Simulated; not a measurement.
CH₂NTe: several calculations on one system

**1. Relaxation**

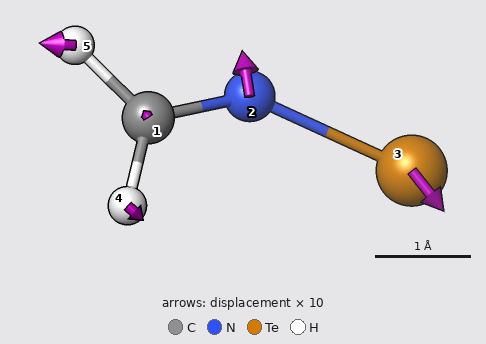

A relaxation of CH2NTe (multiplicity 2). The starting structure is drawn; purple arrows show the displacements, magnified 10 times. The two geometries are superimposed by the best rigid fit.

A ball-and-stick model, seen at a tilt.

The run was meant to prepare an end point of a later path (torsion) calculation, from a guessed geometry; whether the relaxed structure still is that end point isn't judged here.

Level of theory: UKS B3LYP/def2-SVP.

Input file:
```yaml
crystal:
  periodic: [false, false, false]
  atoms:
    - { symbol: C, position_ang: [-0.4336, 0.33558, -0.28888] }
    - { symbol: "N", position_ang: [0.67712, 0.04564, 0.20577] }
    - { symbol: Te, position_ang: [1.62098, -1.35975, 1.12464] }
    - { symbol: H, position_ang: [-1.29477, -0.33103, -0.29675] }
    - { symbol: H, position_ang: [-0.56974, 1.30955, -0.74478] }
magnetization:
  spin_polarized: true
  initial_magnetization: 1
basis:
  gaussian: { orbitals: def2-SVP }
hamiltonian:
  xc: b3lyp
relax:
  f_tol: 0.015
  max_steps: 40
```

Run as
```bash
dft run input.yaml --threads 1 --pin off --max-ram 2048MiB --backend cpu --events-out ev --progress --plain --runs-dir out
```

> What happened in the run?

The energy falls by 6.37 kJ/mol in 5 accepted moves (6 points after the start). The largest force component goes from 1 to 0.0091 eV/Å. The line search rejected the trial step at point 5 of the run, counted from 0. The atom that moves furthest after the best rigid fit is Te3 (0.056 Å). Largest moves by element: Te 0.056 Å, N 0.053 Å, H 0.042 Å, C 0.010 Å. Near-neighbour distances that change, for instance: N2–Te3 1.926 → 1.999 Å, C1–H5 1.084 → 1.104 Å, C1–H4 1.089 → 1.106 Å, C1–N2 1.250 → 1.263 Å. Among the angles between lasting bonds that change: C1–N2–Te3 142.5° → 138.4°.

**2. Relaxation**

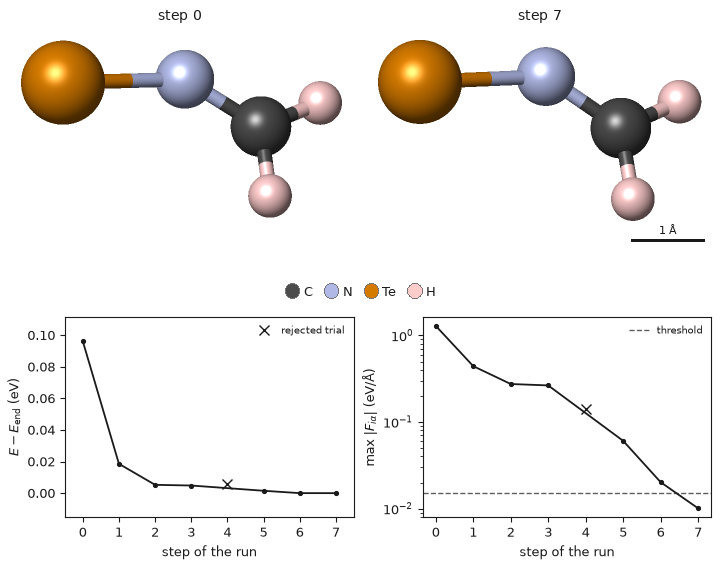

First and last geometry of a relaxation of CH2NTe (multiplicity 2), with the history of the run. Style: ball-and-stick. Shown at a tilt.

The run was meant to prepare an end point of a later path (torsion) calculation, from a guessed geometry; whether the relaxed structure still is that end point isn't judged here.

The calculation used an electronic-structure code, UKS B3LYP/def2-SVP. Set-up: collinear spin; force threshold 0.015 eV/Å; at most 40 steps.

Q: Read the history and describe the run.

A: It converged. An H atom moves most after the best rigid fit: 0.059 Å. Largest moves by element: H 0.059 Å, N 0.050 Å, Te 0.047 Å, C 0.024 Å. Among the contacts that change: N–Te 1.926 → 2.000 Å, C–H 1.084 → 1.106 Å, C–N 1.250 → 1.263 Å. Among the angles between lasting bonds that change: N–C–H 119.1° → 124.6°, N–C–H 124.3° → 118.9°, C–N–Te 142.5° → 138.3°. After 6 accepted moves (7 points after the start) the energy has fallen by 0.096 eV. Largest force component: 1.3 eV/Å at the start, 0.01 eV/Å at the end. The line search rejected the trial step at point 4 of the run, counted from 0.

| step | E − E(0), eV | largest force component, eV/Å | note |
| --- | --- | --- | --- |
| 0 | 0.0000 | 1.2912 |  |
| 1 | -0.0777 | 0.4422 |  |
| 2 | -0.0910 | 0.2750 |  |
| 3 | -0.0915 | 0.2648 |  |
| 4 | -0.0904 | 0.1419 | rejected |
| 5 | -0.0948 | 0.0606 |  |
| 6 | -0.0963 | 0.0202 |  |
| 7 | -0.0963 | 0.0101 |  |

**3. Path**

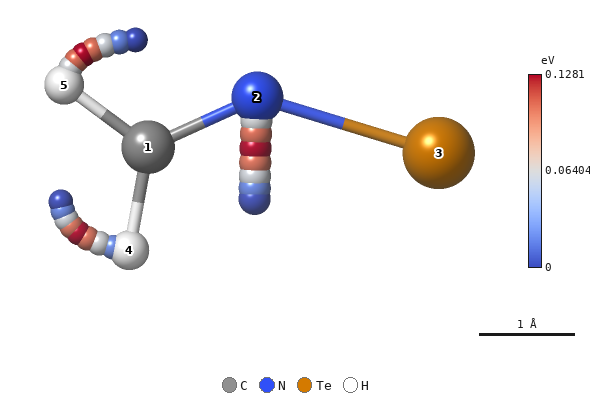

NEB run on CH2NTe (multiplicity 2). Images are numbered from 0 (start) to 8 (end). The start is drawn whole; smaller spheres mark the moving atoms (N, H) in the later images, joined by lines and coloured by the energy of the image relative to the start. Style: ball-and-stick. Shown face on.

All numbers below come from an electronic-structure code, UKS B3LYP/def2-SVP.

The input:
```yaml
crystal:
  periodic: [false, false, false]
  atoms:
    - { symbol: C, position_ang: [-0.432925, 0.344816, -0.292069] }
    - { symbol: "N", position_ang: [0.703087, 0.090944, 0.198411] }
    - { symbol: Te, position_ang: [1.622169, -1.411307, 1.145215] }
    - { symbol: H, position_ang: [-1.290961, -0.35275, -0.28634] }
    - { symbol: H, position_ang: [-0.60138, 1.328287, -0.765216] }
magnetization:
  spin_polarized: true
  initial_magnetization: 1
basis:
  gaussian: { orbitals: def2-SVP }
hamiltonian:
  xc: b3lyp
neb:
  order_check: false
  images: 7
  f_tol: 0.05
  max_iterations: 44
  initial_path: idpp
  final_atoms:
    - { symbol: C, position_ang: [-0.51119266, 0.23676505, -0.27266011] }
    - { symbol: "N", position_ang: [0.17698053, -0.63511382, 0.32901648] }
    - { symbol: Te, position_ang: [2.03364147, -0.8420515, 1.04269972] }
    - { symbol: H, position_ang: [-1.56015404, 0.00579124, -0.52921916] }
    - { symbol: H, position_ang: [-0.13928529, 1.23459902, -0.56983592] }
```

Command:
```bash
dft run input.yaml --threads 1 --pin off --max-ram 2048MiB --backend cpu --events-out ev --progress --plain --runs-dir out
```

Question: What moves, how far, and at what cost in energy?

Answer: The motion is an in-plane inversion: the angle C1–N2–Te3 opens from 138° to 180° on the way and closes on the other side (138° at the end). No bond forms or breaks between the ends. Among the angles between lasting bonds that change up to the highest image: C1–N2–Te3 138.4° → 179.9°, N2–C1–H5 118.9° → 121.8°. The barrier is about 0.128 eV in both directions, with image 4 at the top; the ends have the same energy. The band is converged.

Wall times: B3LYP/def2-SVP relaxation (2 runs, 5 atoms), 33 to 41 s each; B3LYP/def2-SVP vibrational analysis, 70 s; B3LYP/def2-SVP path search (5 atoms), 9 min. They ran on one thread of Intel Xeon at 2.7 GHz. The times give a sense of scale, and aren't a controlled comparison. The hosts were shared, so the times are rough. The program was a development build.
